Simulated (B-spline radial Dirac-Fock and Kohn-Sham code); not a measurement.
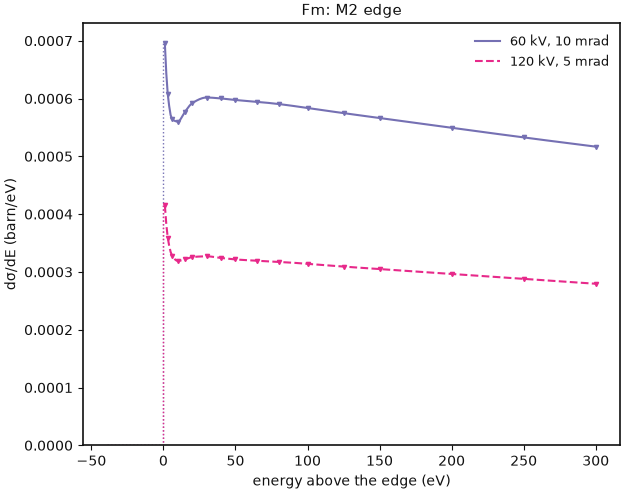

Energy-differential cross section of an inner-shell edge in electron energy loss, for the beam voltage and collection angle in the key. Species: the fermium atom, M2 (3p1/2) edge at 6784.9 eV (a computed orbital energy). The calculation used the first Born approximation on oscillator strengths in a Dirac–Hartree–Slater potential with a Latter tail, continuum alone (no white lines or fine structure) (a radial B-spline solver).

What partial cross section goes with a 100 eV window at 60 kV, 10 mrad?

Answer. 0.0593 barn.
